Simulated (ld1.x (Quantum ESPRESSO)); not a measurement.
# An ultrasoft potential for potassium, from input to tests

Task: generate the file, and judge it by its errors in other configurations, its logarithmic derivatives, its ghosts and its cutoff.

Method: ld1.x (Quantum ESPRESSO) 7.5, PBE, scalar-relativistic.

### Step 1. The atom and the settings

The settings as typed:

```json
{
  "element": "potassium (K, Z = 19)",
  "type": "ultrasoft",
  "frozen core": "[Ne]",
  "valence charge": "9",
  "reference configuration": "3s2 3p6 4s0.5 4p0.5",
  "partial waves": "3s (bound): rcut 2.00, rcutus 2.55 bohr; 4s (bound): rcut 2.00, rcutus 2.55 bohr; 3p (bound): rcut 2.20, rcutus 2.45 bohr; 4p (bound): rcut 2.20, rcutus 2.45 bohr; 3d channel at -0.05 Ry: rcut 1.75, rcutus 2.05 bohr; 3d channel at 2.1 Ry: rcut 1.75, rcutus 2.05 bohr",
  "local potential": "all-electron potential smoothed inside 2.40 bohr (lloc = -1)",
  "core correction": "Bessel-smoothed model core, default radius (core density twice the valence density)",
  "augmentation charge": "PSQ, inside the norm-conserving radii"
}
```

The nodes and maxima of the atom's own shells, from an earlier all-electron run, set the scale for the radii.

All-electron outer shells of the reference configuration (PBE, scalar-relativistic, ld1.x):

| shell | level (eV) | outermost node (bohr) | outermost maximum (bohr) |
| --- | --- | --- | --- |
| 2p | -280.88 | – | 0.26 |
| 3s | -36.10 | 0.48 | 1.08 |
| 3p | -19.56 | 0.45 | 1.15 |
| 4s | -2.67 | 1.58 | 4.08 |
| 4p | -1.12 | 1.87 | 5.79 |
| 3d | -0.19 | – | 7.16 |

### Step 2. Generating the potential

Input file K.in:

```
 &input
   title='K', zed=19., rel=1, dft='PBE', iswitch=3,
   config='[Ar] 3d-2 4s0.5 4p0.5',
   nld=3, rlderiv=2.75, eminld=-5.0, emaxld=5.0, deld=0.02
 /
 &inputp
   pseudotype=3, tm=.true., lloc=-1, rcloc=2.40,
   nlcc=.true., new_core_ps=.true.,
   which_augfun='PSQ', rmatch_augfun_nc=.true.,
   file_pseudopw='K.UPF', file_wfcaegen='ae.wfc', file_wfcncgen='nc.wfc', file_beta='beta', file_chi='chi', file_wfcusgen='us.wfc'
 /
6
3S  1  0   2.00   0.00  2.00  2.55  0.0
4S  2  0   0.50   0.00  2.00  2.55  0.0
3P  2  1   6.00   0.00  2.20  2.45  0.0
4P  3  1   0.50   0.00  2.20  2.45  0.0
3D  3  2  -2.00  -0.05  1.75  2.05  0.0
3D  3  2  -2.00   2.10  1.75  2.05  0.0
 &test
   configts(1)='3s2 3p6 4s0.5 4p0.5'
 /
```

Started as:

```console
$ ld1.x < K.in > K.out
```

The output, K.out (without the banner and most projector matrices):

```text
     Program LD1 v.7.5
     --------------------------- All-electron run ----------------------------

     K
     scalar relativistic calculation

     atomic number is 19.00
     dft =PBE   lsd =0 sic =0 latt =0  beta=0.20 tr2=1.0E-14
     Exchange-correlation= PBE
                           (   1   4   3   4   0   0   0)
     mesh =1165 r(mesh) = 100.03909 a.u. xmin = -7.00 dx = 0.01250
     1 Ry =  13.60569312 eV, c = 137.03599908

     n l     nl                  e(Ry)          e(Ha)          e(eV)
     1 0     1S 1( 2.00)      -258.9369      -129.4684     -3523.0154
     2 0     2S 1( 2.00)       -26.0309       -13.0155      -354.1691
     2 1     2P 1( 6.00)       -20.6444       -10.3222      -280.8819
     3 0     3S 1( 2.00)        -2.6532        -1.3266       -36.0990
     3 1     3P 1( 6.00)        -1.4376        -0.7188       -19.5593
     4 0     4S 1( 0.50)        -0.1964        -0.0982        -2.6726
     4 1     4P 1( 0.50)        -0.0823        -0.0412        -1.1201

     final scf error:  1.0E-15 reached in  24 iterations

     Etot =   -1204.119063 Ry,    -602.059531 Ha,  -16382.874448 eV

     Ekin =    1211.340547 Ry,     605.670273 Ha,   16481.127749 eV
     Encl =   -2864.610242 Ry,   -1432.305121 Ha,  -38975.007863 eV
     Eh   =     515.827472 Ry,     257.913736 Ha,    7018.190284 eV
     Exc  =     -66.676840 Ry,     -33.338420 Ha,    -907.184619 eV

     normalization and overlap integrals

     s(1S/1S) =  1.000000  <r> =   0.0811  <r2> =    0.0088  r(max) =   0.0533
     s(2S/2S) =  1.000000  <r> =   0.3876  <r2> =    0.1781  r(max) =   0.3184
     s(2P/2P) =  1.000000  <r> =   0.3506  <r2> =    0.1524  r(max) =   0.2640
     s(3S/3S) =  1.000000  <r> =   1.2682  <r2> =    1.8627  r(max) =   1.0839
     s(3P/3P) =  1.000000  <r> =   1.4325  <r2> =    2.4400  r(max) =   1.1538
     s(4S/4S) =  1.000000  <r> =   4.9544  <r2> =   28.4017  r(max) =   4.0778
     s(4P/4P) =  1.000000  <r> =   6.9733  <r2> =   56.3430  r(max) =   5.7867

     ------------------------ End of All-electron run ------------------------

     --------------------- Generating US pseudopotential ---------------------

      Generating local potential from pseudized AE potential:
      Matching radius rcloc =   2.4000

      Local pseudo, rcloc= 2.412 Estimated cut-off energy=     4.20 Ry

      Computing core charge for nlcc:

       r > 0.66 : true rho core
      Core charge pseudized with two Bessel functions
      Integrated core pseudo-charge :   5.67
      Wfc-us  3S rcutus= 2.536  Estimated cut-off energy=     8.73 Ry
      Wfc-us  4S rcutus= 2.536  Estimated cut-off energy=    18.07 Ry
      Wfc-us  3P rcutus= 2.473  Estimated cut-off energy=    13.78 Ry
      Wfc-us  4P rcutus= 2.473  Estimated cut-off energy=    25.96 Ry
      Wfc-us  3D rcutus= 2.025  Estimated cut-off energy=    26.73 Ry
      Wfc-us  3D rcutus= 2.025  Estimated cut-off energy=    46.98 Ry

     Q pseudized with Bessel functions
     Expected ecutrho=     139.4295 due to l1=  2   l2=  2

     ------------------- End of pseudopotential generation -------------------

     [... the all-electron block is printed once more ...]


     Computing logarithmic derivative in   2.75063
     Computing logarithmic derivative in   2.75063
     Computing the partial wave expansion
     R is outside the sphere for l=    0 j= 0.00
     R is outside the sphere for l=    0 j= 0.00
     R is outside the sphere for l=    1 j= 0.00
     R is outside the sphere for l=    1 j= 0.00
     R is outside the sphere for l=    2 j= 0.00
     R is outside the sphere for l=    2 j= 0.00

     ---------------------- Testing the pseudopotential ----------------------

     K
     scalar relativistic calculation

     atomic number is 19.00   valence charge is  9.00
     dft =PBE   lsd =0 sic =0 latt =0  beta=0.20 tr2=1.0E-14
     mesh =1165 r(mesh) = 100.03909 xmin = -7.00 dx = 0.01250

     n l     nl             e AE (Ry)        e PS (Ry)    De AE-PS (Ry)
     1 0     3S   1( 2.00)       -2.65323       -2.65323        0.00000
     2 1     3P   1( 6.00)       -1.43758       -1.43759        0.00000
     2 0     4S   1( 0.50)       -0.19643       -0.19643       -0.00000
     3 1     4P   1( 0.50)       -0.08232       -0.08232       -0.00000

     eps = 7.7E-17  iter =  4

     Etot =   -1204.119063 Ry,    -602.059531 Ha,  -16382.874448 eV
     Etotps =   -74.726417 Ry,     -37.363209 Ha,   -1016.704700 eV

     Ekin =      10.869688 Ry,       5.434844 Ha,     147.889643 eV
     Encl =    -104.331501 Ry,     -52.165751 Ha,   -1419.502389 eV
     Ehrt =      45.634078 Ry,      22.817039 Ha,     620.883262 eV
     Ecxc =     -27.204075 Ry,     -13.602038 Ha,    -370.130297 eV
     (Ecc =     -17.151417 Ry,      -8.575709 Ha,    -233.356922 eV)
     Epseu=       0.305393 Ry,       0.152696 Ha,       4.155081 eV

     ---------------------- End of pseudopotential test ----------------------
```

Wall time 1.6 s (1 thread of Neoverse-V1, shared host). (Generation and the later configuration tests together.)

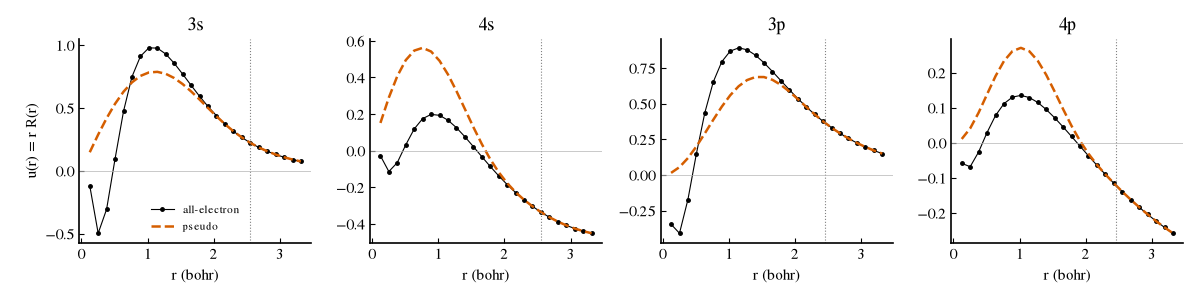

Bound waves of the atom and their pseudo partners (3s, 4s, 3p, 4p), with the matching radii dotted. The curves join 26 sampled radii, too few to resolve the innermost nodes.

### Step 3. Transferability test

Input file K.test.in:

```
 &input
   title='K', zed=19., rel=1, dft='PBE', iswitch=2,
   config='[Ar] 3d-2 4s0.5 4p0.5'
 /
 &test
   file_pseudo='K.UPF', nconf=7,
   configts(1)='3s2 3p6 4s0.5 4p0.5',
   configts(2)='3s2 3p6 4s1 4p0',
   configts(3)='3s2 3p6 4s0 4p0',
   configts(4)='3s2 3p6 4s0.5 4p0',
   configts(5)='3s1 3p6 4s1 4p0',
   configts(6)='3s2 3p6 4s0 4p1',
   configts(7)='3s2 3p5 4s1 4p0'
 /
```

Started as:

```console
$ ld1.x < K.test.in > K.test.out
```

K.test.out, the pseudopotential blocks, each with the warnings that came before it:

```text
     ---------------------- Testing the pseudopotential ----------------------

     K
     scalar relativistic calculation

     atomic number is 19.00   valence charge is  9.00
     dft =PBE   lsd =0 sic =0 latt =0  beta=0.20 tr2=1.0E-14
     mesh =1165 r(mesh) = 100.03909 xmin = -7.00 dx = 0.01250

     n l     nl             e AE (Ry)        e PS (Ry)    De AE-PS (Ry)
     1 0     3S   1( 2.00)       -2.65323       -2.65323        0.00000
     2 1     3P   1( 6.00)       -1.43758       -1.43759        0.00000
     2 0     4S   1( 0.50)       -0.19643       -0.19643       -0.00000
     3 1     4P   1( 0.50)       -0.08232       -0.08232       -0.00000

     eps = 7.7E-17  iter =  4

     Etot =   -1204.119063 Ry,    -602.059531 Ha,  -16382.874449 eV
     Etotps =   -74.726417 Ry,     -37.363209 Ha,   -1016.704700 eV

     Ekin =      10.869688 Ry,       5.434844 Ha,     147.889643 eV
     Encl =    -104.331501 Ry,     -52.165751 Ha,   -1419.502389 eV
     Ehrt =      45.634078 Ry,      22.817039 Ha,     620.883262 eV
     Ecxc =     -27.204075 Ry,     -13.602038 Ha,    -370.130297 eV
     (Ecc =     -17.151417 Ry,      -8.575709 Ha,    -233.356922 eV)
     Epseu=       0.305393 Ry,       0.152696 Ha,       4.155081 eV

     ---------------------- End of pseudopotential test ----------------------

     ---------------------- Testing the pseudopotential ----------------------

     K
     [...]
     n l     nl             e AE (Ry)        e PS (Ry)    De AE-PS (Ry)
     1 0     3S   1( 2.00)       -2.59765       -2.59910        0.00145
     2 1     3P   1( 6.00)       -1.38276       -1.38464        0.00188
     2 0     4S   1( 1.00)       -0.17044       -0.17101        0.00057
     3 1     4P   1( 0.00)       -0.05913       -0.05947        0.00034

     eps = 3.8E-16  iter =  9

     Etot =   -1204.175386 Ry,    -602.087693 Ha,  -16383.640768 eV
     Etotps =   -74.782773 Ry,     -37.391387 Ha,   -1017.471466 eV
     dEtot_ae =      -0.056323 Ry
     dEtot_ps =      -0.056356 Ry,   Delta E=       0.000033 Ry

     [...]
     ---------------------- End of pseudopotential test ----------------------

     ---------------------- Testing the pseudopotential ----------------------

     K
     [...]
     n l     nl             e AE (Ry)        e PS (Ry)    De AE-PS (Ry)
     1 0     3S   1( 2.00)       -3.04669       -3.04621       -0.00048
     2 1     3P   1( 6.00)       -1.82895       -1.82857       -0.00038
     2 0     4S   1( 0.00)       -0.45678       -0.45841        0.00162
     3 1     4P   1( 0.00)       -0.27572       -0.27575        0.00003

     eps = 2.4E-15  iter =  7

     Etot =   -1203.858303 Ry,    -601.929152 Ha,  -16379.326636 eV
     Etotps =   -74.465651 Ry,     -37.232825 Ha,   -1013.156795 eV
     dEtot_ae =       0.260759 Ry
     dEtot_ps =       0.260766 Ry,   Delta E=      -0.000007 Ry

     [...]
     ---------------------- End of pseudopotential test ----------------------

     ---------------------- Testing the pseudopotential ----------------------

     K
     [...]
     n l     nl             e AE (Ry)        e PS (Ry)    De AE-PS (Ry)
     1 0     3S   1( 2.00)       -2.80496       -2.80152       -0.00344
     2 1     3P   1( 6.00)       -1.58916       -1.58648       -0.00269
     2 0     4S   1( 0.50)       -0.31483       -0.31445       -0.00038
     3 1     4P   1( 0.00)       -0.17550       -0.17539       -0.00011

     eps = 3.8E-17  iter =  9

     Etot =   -1204.054743 Ry,    -602.027371 Ha,  -16381.999332 eV
     Etotps =   -74.662117 Ry,     -37.331058 Ha,   -1015.829848 eV
     dEtot_ae =       0.064320 Ry
     dEtot_ps =       0.064301 Ry,   Delta E=       0.000019 Ry

     [...]
     ---------------------- End of pseudopotential test ----------------------

     Warning: n=1, l=0 expected 0 nodes, found 1
     Warning: n=2, l=1 expected 0 nodes, found 1
     ---------------------- Testing the pseudopotential ----------------------

     K
     [...]
     n l     nl             e AE (Ry)        e PS (Ry)    De AE-PS (Ry)
     1 0     3S   1( 1.00)       -3.60095       -3.60164        0.00070
     2 1     3P   1( 6.00)       -2.34480       -2.33280       -0.01200  !
     2 0     4S   1( 1.00)       -0.63555       -0.64743        0.01188  !
     3 1     4P   1( 0.00)       -0.42586       -0.39883       -0.02703  !

     eps = 3.6E-15  iter = 11

     Etot =   -1201.088869 Ry,    -600.544435 Ha,  -16341.646569 eV
     Etotps =   -71.698490 Ry,     -35.849245 Ha,    -975.507657 eV
     dEtot_ae =       3.030193 Ry
     dEtot_ps =       3.027927 Ry,   Delta E=       0.002266 Ry

     [...]
     ---------------------- End of pseudopotential test ----------------------

     ---------------------- Testing the pseudopotential ----------------------

     K
     [...]
     n l     nl             e AE (Ry)        e PS (Ry)    De AE-PS (Ry)
     1 0     3S   1( 2.00)       -2.70644       -2.70956        0.00312
     2 1     3P   1( 6.00)       -1.48995       -1.49208        0.00214
     2 0     4S   1( 0.00)       -0.21941       -0.21978        0.00037
     3 1     4P   1( 1.00)       -0.10196       -0.10194       -0.00002

     eps = 6.4E-15  iter =  8

     Etot =   -1204.061261 Ry,    -602.030630 Ha,  -16382.088016 eV
     Etotps =   -74.668545 Ry,     -37.334272 Ha,   -1015.917307 eV
     dEtot_ae =       0.057802 Ry
     dEtot_ps =       0.057872 Ry,   Delta E=      -0.000071 Ry

     [...]
     ---------------------- End of pseudopotential test ----------------------

     BEWARE! Errors in PS-KS equations
     Warning: n=2, l=0 expected 1 nodes, found 3
     ---------------------- Testing the pseudopotential ----------------------

     K
     [...]
     n l     nl             e AE (Ry)        e PS (Ry)    De AE-PS (Ry)
     1 0     3S   1( 2.00)       -3.56091       -3.68430        0.12340  !
     2 1     3P   1( 5.00)       -2.30865       -2.30865        0.00000
     2 0     4S   1( 1.00)       -0.63218       -0.26349       -0.36869  !
     3 1     4P   1( 0.00)       -0.42433       -0.55163        0.12730  !

     eps = 2.9E-18  iter = 14

     Etot =   -1202.343089 Ry,    -601.171544 Ha,  -16358.711095 eV
     Etotps =   -36.326740 Ry,     -18.163370 Ha,    -494.250480 eV
     dEtot_ae =       1.775974 Ry
     dEtot_ps =      38.399677 Ry,   Delta E=     -36.623703 Ry

     [...]
     ---------------------- End of pseudopotential test ----------------------
```

1 test gave no usable energy difference (3s2 3p5 4s1 4p0).

Energies count from the reference configuration 3s2 3p6 4s0.5 4p0.5; the error is all-electron less pseudo. A star marks tests that logged a warning.

| valence configuration | charge | ΔE all-electron (eV) | error AE − PS (meV) |
| --- | --- | --- | --- |
| 3s2 3p6 4s1 4p0 | 0 | -0.766 | +0.4 |
| 3s2 3p6 4s0 4p0 | +1 | 3.548 | -0.1 |
| 3s2 3p6 4s0.5 4p0 | +0.5 | 0.875 | +0.3 |
| 3s1 3p6 4s1 4p0 * | +1 | 41.228 | +31 |
| 3s2 3p6 4s0 4p1 | 0 | 0.786 | -1.0 |

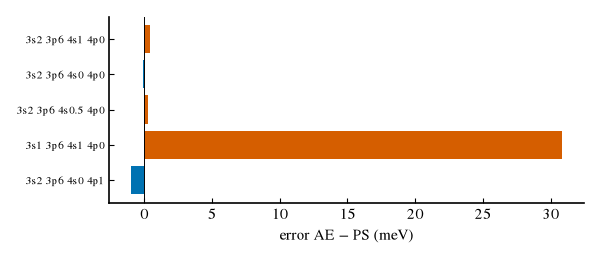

Error of the potential in each test configuration.

### Step 4. Scattering by logarithmic derivatives

Taken from the files of the generation run. The phase is arctan(r·u′/u) with u = r·R, unwrapped, with energies in Ry. A pole is an energy at which the radial function vanishes at the test radius. The pseudo phase is shifted by a multiple of π to meet the all-electron one at the reference energy. Levels narrower than the energy grid can be missing from the poles. Left out: s, where the overlap operator is not positive , so their phases aren't trusted. The last column is the largest difference on the grid between −1 and +1 Ry.

```tsv
channel	radius (bohr)	reference (Ry)	poles AE	poles PS	window around the reference with phases within 0.05 rad (Ry)	largest difference near zero (rad)
p	2.75	-0.08	-1.26, 4.03	-1.26, 3.29	below 1.0	0.036
d	2.75	-0.05	0.73	0.73	the whole range	0.000
```

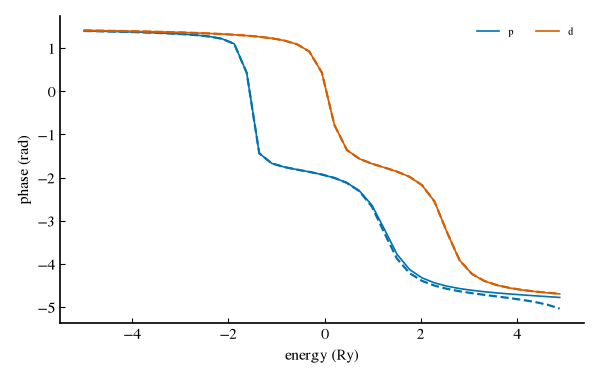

Phases by channel: all-electron solid, pseudo dashed.

### Step 5. Cutoff and ghost test in a Bessel basis

A separate test, outside the generator: the pseudo-atom's Hamiltonian at the reference potential is diagonalised in spherical Bessel functions j_l(qr) that vanish at 20 bohr, with q² up to the cutoff.

No cutoffs are read. The overlap operator is not positive in s (lowest eigenvalue -2.388), so the test is not defined there. The ghost test is not conclusive.

### Step 6. Outcome

| quantity | value |
| --- | --- |
| cutoffs | not determined |
| bound ghosts | not determined |
| largest test error (AE − PS) | +31 meV, for 3s1 3p6 4s1 4p0 (one of 2 tests with a warning) (1 test unsolved) |
| largest phase difference near zero energy, channels read | 0.036 rad |
| lowest eigenvalue of the overlap (Bessel basis) | -2.388 (s) |
| density cutoff estimated by the generator | 139 Ry |

In words: The overlap operator is not positive definite in s, so a plane-wave run would break down once the basis is large enough. The worst unpolarised test, 3s1 3p6 4s1 4p0, is off by 31 meV on 41.2 eV; by total energies transferability rates as fair where solved. Of the tests 1 gave no usable energy difference, which is a warning in itself. No cutoffs are read. Ghosts could not be judged. Of the channels read, p scatters worst near zero energy, by up to 0.04 rad.
